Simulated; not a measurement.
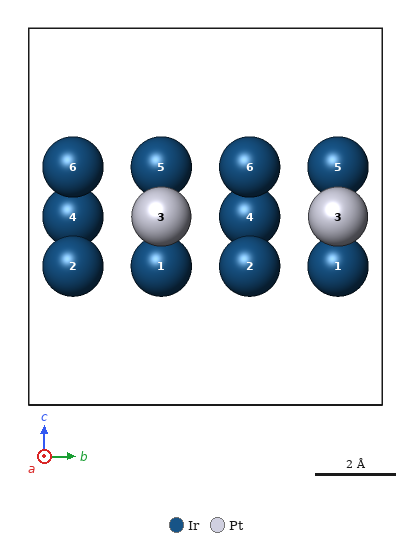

**Figure 1.** The input geometry (spheres-only view of the 1 × 2 repeat of the cell, with the vacuum cut short, along the a axis; atoms are numbered from 1 in the order of the input). An atom can appear more than once, as a periodic image.

# Run report: Ir5Pt, single-point calculation (part 1 of 2)

- system: Ir5Pt (slab, 6 atoms in the cell)
- method: DFT, PBE, all-electron LAPW, scalar-relativistic, no spin polarisation

It belongs to a series of runs on one base structure; here: Pt in place of Ir in the middle layer, LAPW. Figures and captions count atoms from 1; the log counts them from 0 in places.

Input
```yaml
crystal:
  lattice:
    - [4.7608545807, 0.0, 0.0]
    - [0.0, 4.4541505768, 0.0]
    - [0.0, 0.0, 18.7487]
  atoms:
    - { symbol: Ir, position: [0.3694880858, 0.75, 0.4333704415] }
    - { symbol: Ir, position: [0.6305119142, 0.25, 0.4333704415] }
    - { symbol: Pt, position: [0.8728142312, 0.75, 0.5000000076] }
    - { symbol: Ir, position: [0.1271857688, 0.25, 0.5000000076] }
    - { symbol: Ir, position: [0.3694881045, 0.75, 0.566629551] }
    - { symbol: Ir, position: [0.6305118955, 0.25, 0.566629551] }
kpoints:
  mp_grid: { grid: [7, 8, 1] }
scf:
  occupations: { method: fermi_dirac, width: 0.08 }
hamiltonian:
  xc: pbe
  pseudopotentials: { kind: all_electron, lapw: { basis_error: 0.001 } }
output:
  forces: true
  stress: true
  eigenvalues: true
efield:
  axis: 3
  amplitude: 0
  dipole_correction: true
```

Launched with:
```bash
dft run input.yaml --threads 2 --pin off --max-ram 4096MiB --backend cpu --events-out ev --progress --plain --runs-dir out
```

Output
```
LAPW: plane waves up to 9.552 Å⁻¹, error target 1.0e-3 eV per atom; small_component_spin mean_spin; Ir in spheres of 1.249 Å, 47 of its electrons in bands, Dirac shells []; Pt in spheres of 1.249 Å, 48 of its electrons in bands, Dirac shells [] (how accurate: hamiltonian.pseudopotentials.lapw.basis_error, Limitations)
Engine: dft, x86_64-unknown-linux-gnu
Pseudopotentials: kind: all_electron
Pseudopotential: Ir, LAPW, valence charge 47, lapw/all_electron/scalar/gaussian/Ir, Koelling and Harmon's equation, gaussian nucleus
Pseudopotential: Pt, LAPW, valence charge 48, lapw/all_electron/scalar/gaussian/Pt, Koelling and Harmon's equation, gaussian nucleus
Functional definition: PBE
  parameter kappa = 0.804
  parameter beta = 0.06672455060314922
  exchange = pbe_x(kappa = kappa, mu = beta*pi^2/3)
  correlation = pbe_c(beta = beta)
Crystal: 6 atoms, lattice volume = 397.577 Å³
Basis set: ecut = 347.60726418532425 eV, 5835 PW (Γ), exchange–correlation at level 2
Bands: 170, of which v1, the nominal top of the filled ones, is band 142 counted from 1 (141 counted from 0)
Symmetry: 2 space group operations
k-points: 20 of 56 (time reversal used)
Non-local potential: Ir, projectors of the file, none
Non-local potential: Pt, projectors of the file, none
Initial density: superposition of atomic densities (neutral atoms: chi_scale 0, normalization atom)
Initial wavefunctions: plane waves of lowest kinetic energy (no species holds an atomic orbital)
Functional: x = pbe(κ = 0.804, μ = 0.2195149727645171), c = pbe(β = 0.06672455060314922)
iter 1 solved again at ethr=5.31e-3 eV; its pass at ethr=1.00e-1 eV (dr2=1.50e1 eV) is discarded
SCF iter   1: F=—  HF=-2926082.569038 eV  |F-HF|=—  |Δ(HF+E_count)|=         —  Δρ=3.98e-2  dr2=1.50e1  ethr=5.31e-3  p=-0.000 e·Å  D=-5.50e-14 V/Å  ΔV_dip=0.00 eV  dr2_dipole=1.89e-14  V_vac-E_F(+/−)=6.20/6.20 eV  ⟨swp⟩=2.0  Hψ=20116  notcnv=0
efield: sawtooth ramp at fractional position 0.9500 (placed from the atoms, in the widest stretch of the axis that holds none; the zero of the levels goes with the place), width 0.1000; the density the first Hamiltonian is built on has a dipole p = 0.000 e·Å; the dipole correction subtracts the counter field D = 2.74e-13 V/Å, which shifts the + side's vacuum level by -0.00 eV against the − side's; the planar-averaged density in the ramp window peaks in size at 5.1e-7 e/Å³
preconditioner: auto → LDOS  [metal: Δε(μ)=0.057 eV  Ē_g=10.334 eV  σ=0.080 eV  W_gap=0.18  n_scr=110 (ndim 8)  ℏωp=13.8 eV  f_vac=0.721  D(μ)=8.74/eV (n_scr^D=58)  β→1.0]
SCF iter   2: F=—  HF=-2926080.650910 eV  |F-HF|=—  |Δ(HF+E_count)|=    1.92e0  Δρ=2.04e-2  dr2=4.22e0  ethr=5.31e-3  p=-0.000 e·Å  D=-2.91e-8 V/Å  ΔV_dip=0.00 eV  dr2_dipole=5.10e-10  V_vac-E_F(+/−)=5.00/5.00 eV  ⟨swp⟩=3.0  Hψ=10319  notcnv=0  defer=1
SCF iter   3: F=—  HF=-2926079.793897 eV  |F-HF|=—  |Δ(HF+E_count)|=   8.57e-1  Δρ=8.22e-3  dr2=7.28e-1  ethr=1.49e-3  p=0.000 e·Å  D=1.94e-6 V/Å  ΔV_dip=-0.00 eV  dr2_dipole=6.35e-11  V_vac-E_F(+/−)=5.37/5.37 eV  ⟨swp⟩=3.0  Hψ=10320  notcnv=0
SCF iter   4: F=—  HF=-2926079.621866 eV  |F-HF|=—  |Δ(HF+E_count)|=         —  Δρ=3.13e-3  dr2=1.01e-1  ethr=2.57e-4  p=0.000 e·Å  D=1.16e-6 V/Å  ΔV_dip=-0.00 eV  dr2_dipole=8.65e-11  V_vac-E_F(+/−)=5.19/5.19 eV  ⟨swp⟩=2.0  Hψ=10276  notcnv=0
the basis was enlarged: its passes take 2.6 MiB over the memory plan, 2 of 2 planned eigensolver slots
SCF iter   5: F=—  HF=-2926079.605303 eV  |F-HF|=—  |Δ(HF+E_count)|=   1.66e-2  Δρ=1.06e-3  dr2=1.06e-2  ethr=3.59e-5  p=0.000 e·Å  D=4.84e-7 V/Å  ΔV_dip=-0.00 eV  dr2_dipole=1.04e-11  V_vac-E_F(+/−)=5.09/5.09 eV  ⟨swp⟩=2.0  Hψ=9862  notcnv=0
iter 6 solved again at ethr=2.69e-7 eV; its pass at ethr=3.76e-6 eV (dr2=7.62e-4 eV) is discarded
SCF iter   6: F=—  HF=-2926079.603982 eV  |F-HF|=—  |Δ(HF+E_count)|=   1.32e-3  Δρ=3.22e-4  dr2=7.61e-4  ethr=2.69e-7  p=0.000 e·Å  D=2.33e-7 V/Å  ΔV_dip=-0.00 eV  dr2_dipole=1.48e-12  V_vac-E_F(+/−)=5.05/5.05 eV  ⟨swp⟩=2.0  Hψ=16875  notcnv=0
SCF iter   7: F=—  HF=-2926079.603926 eV  |F-HF|=—  |Δ(HF+E_count)|=   5.61e-5  Δρ=1.06e-4  dr2=5.29e-5  ethr=2.69e-7  p=0.000 e·Å  D=4.47e-8 V/Å  ΔV_dip=-0.00 eV  dr2_dipole=1.80e-14  V_vac-E_F(+/−)=5.04/5.04 eV  ⟨swp⟩=2.0  Hψ=9862  notcnv=0
SCF iter   8: F=—  HF=-2926079.603955 eV  |F-HF|=—  |Δ(HF+E_count)|=   2.90e-5  Δρ=2.81e-5  dr2=4.63e-6  ethr=1.87e-8  p=0.000 e·Å  D=2.43e-8 V/Å  ΔV_dip=-0.00 eV  dr2_dipole=1.10e-17  V_vac-E_F(+/−)=5.04/5.04 eV  ⟨swp⟩=2.5  Hψ=9881  notcnv=0
SCF iter   9: F=—  HF=-2926079.603956 eV  |F-HF|=—  |Δ(HF+E_count)|=   1.26e-6  Δρ=1.12e-5  dr2=9.82e-7  ethr=1.64e-9  p=0.000 e·Å  D=1.09e-8 V/Å  ΔV_dip=-0.00 eV  dr2_dipole=4.74e-17  V_vac-E_F(+/−)=5.04/5.04 eV  ⟨swp⟩=2.9  Hψ=9882  notcnv=0
SCF iter  10: F=—  HF=-2926079.603957 eV  |F-HF|=—  |Δ(HF+E_count)|=   3.24e-7  Δρ=3.60e-6  dr2=1.03e-7  ethr=3.47e-10  p=0.000 e·Å  D=3.69e-10 V/Å  ΔV_dip=-0.00 eV  dr2_dipole=3.88e-17  V_vac-E_F(+/−)=5.05/5.05 eV  ⟨swp⟩=2.5  Hψ=9875  notcnv=0
SCF iter  11: F=-2926079.603957 eV  HF=-2926079.603957 eV  |F-HF|=6.89e-8  |Δ(HF+E_count)|=   1.17e-7  Δρ=1.57e-6  dr2=1.70e-8  ethr=5.68e-11 (applied; sched 3.66e-11)  p=-0.000 e·Å  D=-3.60e-9 V/Å  ΔV_dip=0.00 eV  dr2_dipole=4.65e-17  V_vac-E_F(+/−)=5.05/5.05 eV  ⟨swp⟩=3.0  Hψ=9917  notcnv=0
SCF 1 converged in 11 iterations: F = -2926079.603957 eV  dr2 = 1.70e-8
```

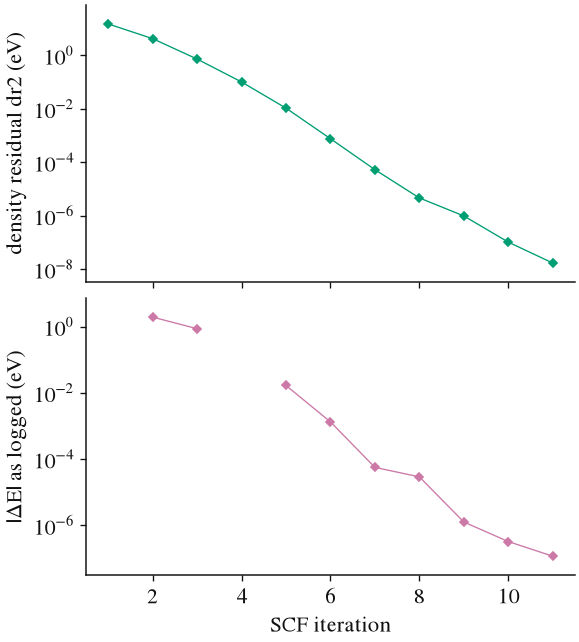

**Figure 2.** Convergence of the self-consistent field: density residual dr2 and size of the energy change against the SCF iteration. The residual falls at every step.

```
SCF converged after 11 iterations
Free energy (F): -2926079.603957 eV
Harris-Foulkes:  -2926079.603957 eV  (|F-HF|=6.89e-8)
Internal energy: -2926079.373216 eV  (E = F + TS)
E sigma→0 (E₀):  -2926079.488587 eV
Entropy (-TS):   -0.230740 eV (-38.457 meV/atom)
Fermi energy:    2.811812 eV
Dipole field:    D = -0.000000 V/Å  (p = -0.000000 e·Å, saw-weighted, corrected)
Work function:   Φ+ = 5.0455 eV   Φ− = 5.0455 eV
Levels:          The Fermi level and band energies are counted from a zero that moves with the ramp; work functions are not
--- Per-component energies (eV) ---
  E_band       = -42303.498927
  E_kinetic    = 3313008.814565
  E_xc         = -57062.178155
  E_efield     = 0.000000  (sawtooth field / dipole correction)
  E_electrostatic = -6182026.009627  (all electrons and nuclei)
  E_smearing   = -0.230740  (= −TS)
  E_closure    = 0.000000  (closes the sum)
  E_atoms      = -2926034.933883  (free atoms, spherical and without spin; not in F)
  Σ components = -2926079.603957   (vs F -2926079.603957, Δ=0.00e0)
  Basis errors (estimates in eV, not in F): energy 4.3e-4 per atom: plane waves 3.9e-4 (2.3e-4 summed), levels above the bands 8.3e-60, relativity 6.4e-8, radial functions 3.7e-5, core shells 5.6e-8; eigenvalues (radial functions only) 5.7e-7; not estimated: angular momenta, meshes, grids; target (lapw.basis_error) 1.0e-3; muffin-tin radii Ir 1.249 Å, Pt 1.249 Å
--- Forces (eV/Å), atoms counted from 1 ---
  atom   1  Ir     0.11210175     0.00000000     0.13627483
  atom   2  Ir    -0.25613017     0.00000000     0.05159922
  atom   3  Pt    -0.31252447     0.00000000    -0.00000071
  atom   4  Ir     0.60055857     0.00000000    -0.00000061
  atom   5  Ir     0.11210056     0.00000000    -0.13627388
  atom   6  Ir    -0.25612877     0.00000000    -0.05159887
  max |Σ_I F_I| component: 2.25e-5 eV/Å
--- Stress (GPa, compression-positive) ---
       -0.218987       0.000000       0.000000
        0.000000       0.270376       0.000000
        0.000000       0.000000      -0.187933
  P = ⅓ Tr σ = -0.0455 GPa (-0.455 kbar)
--- Band table (eV; the first three rows and the last of 20) ---
  k-point 0: bands = ["-513.5533", "-513.5337", "-513.4737", "-487.8079", "-487.7742", "-487.6831", "-487.6785", "-487.6785", "-487.6541", "-487.6541", "-487.6505", "-487.6505", "-487.5840", "-487.5840", "-487.5720", "-487.5720", "-487.5152", "-487.5152", "-300.8490", "-300.8461", "-300.8191", "-300.8000", "-300.7443", "-282.3174", "-282.2967", "-282.2594", "-282.2184", "-282.1865", "-282.1865", "-282.1822", "-282.1822", "-282.1734", "-282.1484", "-282.1484", "-282.1359", "-282.1359", "-282.1257", "-282.1257", "-282.0964", "-282.0964",
      "-282.0682", "-282.0682", "-282.0639", "-282.0639", "-282.0591", "-282.0591", "-281.9937", "-281.9937", "-96.0339", "-89.5483", "-89.4448", "-89.4157", "-89.3781", "-89.3453", "-64.5981", "-64.5969", "-64.5694", "-64.5681", "-64.5145", "-64.5046", "-64.4881", "-53.9995", "-53.9980", "-53.9536", "-53.9346", "-53.8923", "-53.8705", "-53.8692", "-53.8678", "-53.8670", "-53.8524", "-53.8401", "-53.8290", "-53.8268", "-53.8263", "-53.8250", "-53.8125", "-53.8083", "-53.8069", "-53.8055",
      "-53.7704", "-53.7673", "-53.7662", "-53.7658", "-53.7631", "-53.7629", "-53.7518", "-53.7506", "-53.7446", "-53.7424", "-53.7018", "-53.7008", "-53.6928", "-53.6887", "-53.6776", "-53.6745", "-50.3914", "-50.3773", "-50.0395", "-46.7666", "-46.7212", "-46.6219", "-46.5678", "-46.4552", "-46.4541", "-46.3198", "-46.2151", "-46.1882", "-46.1250", "-46.0953", "-46.0917", "-46.0652", "-46.0156", "-45.9306", "-6.2597", "-3.8070", "-3.1771", "-2.6483", "-2.5123", "-2.2443",
      "-2.1823", "-2.0883", "-1.8602", "-1.5408", "-1.4899", "-0.9384", "-0.6034", "-0.3623", "0.0640", "0.0868", "0.2398", "0.2940", "0.3740", "0.4619", "0.6908", "0.9967", "1.2961", "1.6763", "2.0981", "2.0985", "2.4519", "2.7158", "2.8415", "3.6263", "3.7449", "3.9249", "4.6642", "4.8585", "6.6835", "7.4475", "7.6423", "7.9115", "8.5101", "9.1761", "9.5431", "9.9561", "10.3231", "10.6976", "11.7234", "11.9026",
      "11.9920", "12.0668", "12.3673", "12.6145", "13.8993", "14.0356", "14.0572", "14.0941", "14.2087", "14.6837"]
```

Time and hardware: the run behind this (6 atoms in its input) took 4.6 min (wall time) on 2 threads of Intel Xeon 6975P-C (Granite Rapids), with a peak memory of 2.5 GiB. The host was shared, so the time is rough. The program was a development build.
